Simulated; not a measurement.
**Run report: C₂H₆In, frequency calculation**

System: C₂H₆In, multiplicity 2, SMILES C[In]C.
Method: HF/3-21G, UHF.

The geometry was optimised with HF/3-21G. Figures and captions count atoms from 1; the log counts them from 0 in places.

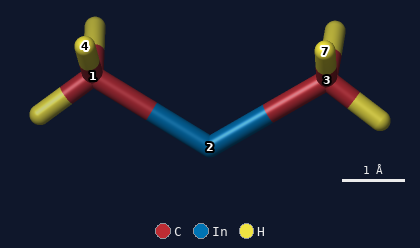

Fig. 1: The structure (stick view, seen at a tilt; atoms are numbered from 1 in the order of the input). Sticks mark near contacts.

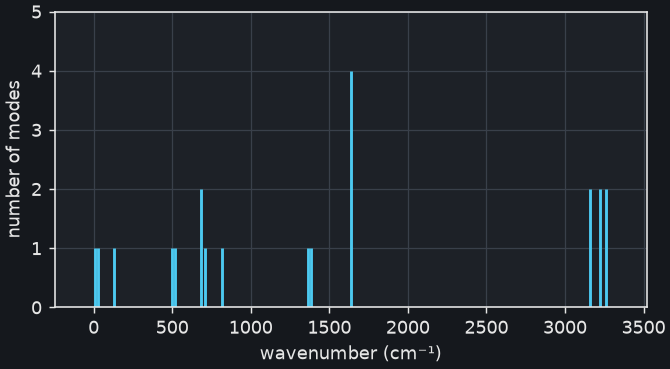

Fig. 2: Harmonic vibrational wavenumbers from the force constants; neighbouring modes closer than 15 cm⁻¹ are counted in one stick. 21 modes from 12 to 3262 cm⁻¹, none imaginary.

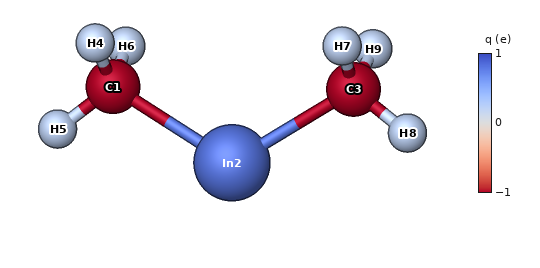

Fig. 3: Mulliken charges, as the colour of each atom (ball-and-stick view, seen at a tilt; atoms are numbered from 1 in the order of the input). By element: C −1.00, In +0.79 and H +0.20 to +0.21 e.

The input and output of the run follow.

### Input file
```yaml
crystal:
  periodic: [false, false, false]
  atoms:
    - {symbol: C, position_ang: [0.460556, 1.832769, 0.185009]}
    - {symbol: In, position_ang: [0.277982, 0.050376, -1.115192]}
    - {symbol: C, position_ang: [-0.454660, -1.831704, -0.208665]}
    - {symbol: H, position_ang: [-0.506784, 2.080400, 0.616461]}
    - {symbol: H, position_ang: [0.824940, 2.694895, -0.360980]}
    - {symbol: H, position_ang: [1.145724, 1.627885, 1.004644]}
    - {symbol: H, position_ang: [-1.448229, -1.682753, 0.208308]}
    - {symbol: H, position_ang: [-0.502247, -2.636517, -0.932649]}
    - {symbol: H, position_ang: [0.202697, -2.135361, 0.603055]}
basis:
  gaussian:
    orbitals: 3-21G.json
magnetization:
  spin_polarized: true
  initial_magnetization: 1
hamiltonian:
  xc: hf
phonons:
  temperatures: {t_min: 298.15, t_max: 298.15, t_step: 1}
```

Launched with:
```bash
dft run job.yaml --threads 1 --pin off --max-ram 3480MiB --events-out events.jsonl --progress --plain --runs-dir runs
```

### Log
```
Functional definition: HF
  name "HF"
  exchange = exact_x
  correlation = 0
851 factors; integrals over basis functions are off by at most 5.6e-4 eV
mean field evaluation 1: about -157656.6369 eV, gradient 2.0e1 eV
mean field evaluation 2: about -157656.6392 eV, gradient 2.0e1 eV
mean field evaluation 4: about -157658.9134 eV, gradient 1.8e0 eV
mean field evaluation 8: about -157658.9872 eV, gradient 1.5e-3 eV
mean field -157658.98691689 eV, -5793.8609040961 hartree, gradient 1.2e-5 eV, S^2 0.755916; 0 other end points of the search recorded, 0 dependent functions left out
the calculation of the forces begins
reference -157658.98691689 eV, -5793.8609040961 hartree; 34, 33 occupied and 29, 30 virtual orbitals, 851 factors
these checks for a lower state are left out or cut short: stability, starts, cluster_reference, orbital_swaps, neighbouring_geometries, increment
851 factors; integrals over basis functions are off by at most 5.6e-4 eV
mean field evaluation 16: about -157658.9868 eV, gradient 2.9e-5 eV
mean field -157658.98675982 eV, -5793.8608983241 hartree, gradient 1.5e-6 eV, S^2 0.755922; 0 other end points of the search recorded, 0 dependent functions left out
[... from here on the field's lines of each further geometry are left out, up to the last ...]
the calculation of the forces begins
reference -157658.98684905 eV, -5793.8609016031 hartree; 34, 33 occupied and 29, 30 virtual orbitals, 851 factors
these checks for a lower state are left out or cut short: stability, starts, cluster_reference, orbital_swaps, neighbouring_geometries, increment
851 factors; integrals over basis functions are off by at most 5.6e-4 eV
mean field evaluation 384: about -157658.9853 eV, gradient 6.5e-5 eV
mean field -157658.98684815 eV, -5793.8609015699 hartree, gradient 1.5e-6 eV, S^2 0.755917; 0 other end points of the search recorded, 0 dependent functions left out
the calculation of the forces begins
reference -157658.98684815 eV, -5793.8609015699 hartree; 34, 33 occupied and 29, 30 virtual orbitals, 851 factors
Total energy: -157658.98691689 eV, -5793.8609040961 hartree
Atom 0 at     0.460556     1.832769     0.185009 Å, force     0.000020    -0.000020    -0.000121 eV/Å
Atom 1 at     0.277982     0.050376    -1.115192 Å, force    -0.000019    -0.000001     0.000085 eV/Å
Atom 2 at    -0.454660    -1.831704    -0.208665 Å, force     0.000056     0.000035    -0.000174 eV/Å
Atom 3 at    -0.506784     2.080400     0.616461 Å, force    -0.000069     0.000113     0.000059 eV/Å
Atom 4 at     0.824940     2.694895    -0.360980 Å, force     0.000025     0.000043    -0.000060 eV/Å
Atom 5 at     1.145724     1.627885     1.004644 Å, force     0.000083     0.000068     0.000101 eV/Å
Atom 6 at    -1.448229    -1.682753     0.208308 Å, force    -0.000158    -0.000072     0.000066 eV/Å
Atom 7 at    -0.502247    -2.636517    -0.932649 Å, force     0.000006    -0.000035    -0.000062 eV/Å
Atom 8 at     0.202697    -2.135361     0.603055 Å, force     0.000055    -0.000131     0.000106 eV/Å
Dipole moment:     0.011963     0.002168    -0.047995 e Å
Vibrations: 11.70 26.93 129.48 498.00 517.75 677.29 691.01 708.69 817.36 1367.11 1383.50 1632.13 1635.81 1637.82 1644.71 3160.34 3162.46 3223.32 3224.16 3261.04 3261.52 cm⁻¹, zero-point energy 2.025414 eV
```

### Results in brief

- outcome: converged
- total energy: −5793.860904 hartree
- basis functions: 63
- largest force: 0.000 eV/Å
- ⟨S²⟩: 0.756
- zero-point energy: 0.074433 hartree
- dipole moment: 0.24 D
- wavenumbers, lowest and highest: 12 and 3262 cm⁻¹
- hardware: 1 thread of Arm Neoverse V1, 24 GiB of memory available, shared host
- wall time: 91 s
- peak memory: 0.18 GiB
